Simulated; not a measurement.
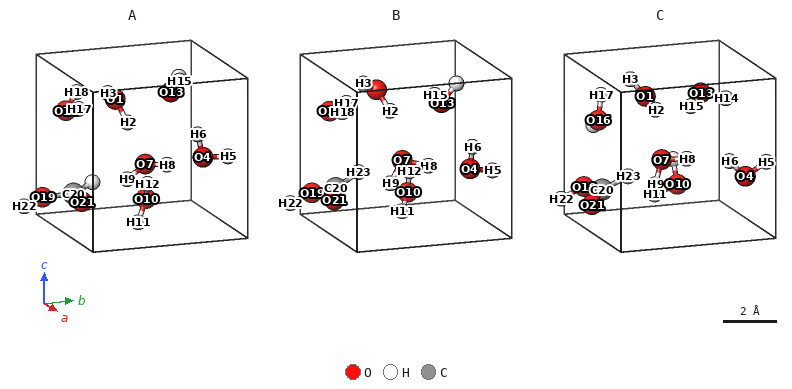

3 geometries from one relaxation of an amorphous cell of composition H14CO8, in shuffled order. The picture is a ball-and-stick view of the cell of the calculation, seen slightly off an axis.

The cell holds 6 H2O + 1 HCOOH. The run prepares the start of a later molecular dynamics calculation, from a guessed geometry.

Theory: DFT r2SCAN-D3(BJ), scalar-relativistic, plane waves, PAW. Settings: plane-wave cutoff 500 eV; k-point mesh 1 × 1 × 1; occupations fermi dirac; smearing width 0.05 eV; no spin polarisation; atoms relaxed in a fixed cell; force threshold 0.3 eV/Å; at most 15 steps.

Put them in the order of the run, from the start to the converged end.

C, B, A. They are steps 0, 6, 14, at +182 meV per atom, +34.0 meV per atom relative to the last. Over 13 accepted moves (14 points after the start) the energy falls by 182 meV per atom. The largest force component goes from 1.5 to 0.19 eV/Å. 1 step only repeated the SCF at the same geometry. The forces were under the threshold at step 11 (counted from 0), but the run went on from there. The atom that moves furthest is H18 (1.40 Å along [−1 1 2]). Largest moves by element: H 1.40 Å, O 1.17 Å, C 0.33 Å. The cell stays as it was. Some distances before and after: O19–C20 1.350 → 1.294 Å, O19–H22 0.980 → 1.029 Å, O10–H11 0.969 → 0.989 Å, C20–O21 1.212 → 1.224 Å. Among the angles between lasting bonds that change: H8–O7–H9 104.0° → 110.5°, C20–O19–H22 106.0° → 112.5°, H2–O1–H3 104.0° → 107.3°.

Limits of the set-up: the program's low-accuracy preset was used; the periodic images lie only 6.2 Å apart, so the values are limited by the cell's size.

The r2SCAN-D3(BJ) relaxation behind this (23 atoms in its input) took 77 s (wall time) on one thread of Intel Xeon 6975P-C (Granite Rapids), with a peak memory of 0.59 GiB. Command: `dft run input.yaml --threads 1 --pin off --max-ram 3072MiB --backend cpu --events-out ev --progress --plain --runs-dir out`. The host was shared, and the program was a development build.
